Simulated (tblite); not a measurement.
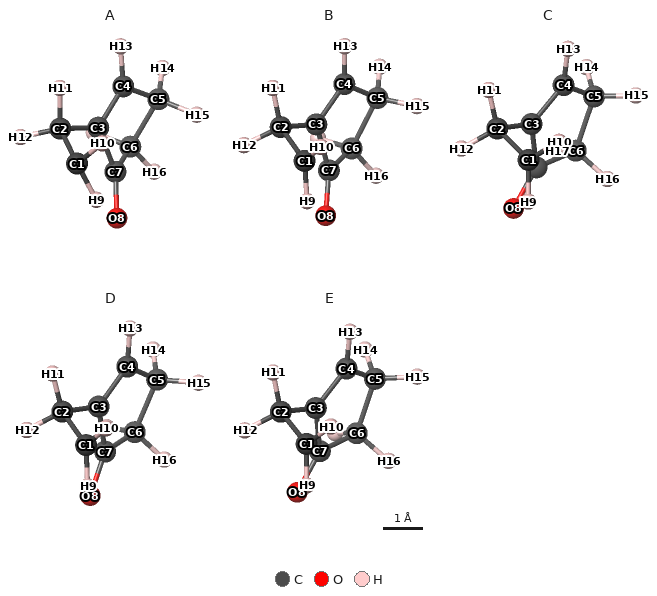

5 geometries from one relaxation of C7H9O (multiplicity 2), in shuffled order. The picture is a ball-and-stick view, seen from a free direction.

All numbers below come from GFN2-xTB geometry optimisation, gas phase in tblite 0.8.0. 

Order the frames from highest to lowest energy.

Answer. A, B, D, E, C. They are steps 0, 14, 24, 37, 79, at +79.7 kJ/mol, +19.1 kJ/mol, +6.95 kJ/mol, +1.94 kJ/mol relative to the last. The largest move after the best rigid fit is that of O8, 1.18 Å. By element the largest moves are O 1.18 Å, H 0.89 Å, C 0.47 Å. Some distances before and after: C1–C2 1.513 → 1.475 Å, C1–H10 1.109 → 1.074 Å, C7–O8 1.241 → 1.207 Å, C2–H11 1.120 → 1.091 Å. Among the angles between lasting bonds that change: H16–C6–H17 116.5° → 107.3°, C1–C2–C3 112.7° → 103.8°, H9–C1–H10 109.7° → 118.6°. Groups turn about C2–C3 by about 25°. After 79 geometry steps the energy has fallen by 79.7 kJ/mol. The run took 0.49 s on 1 thread of Arm Neoverse V1 (shared host).
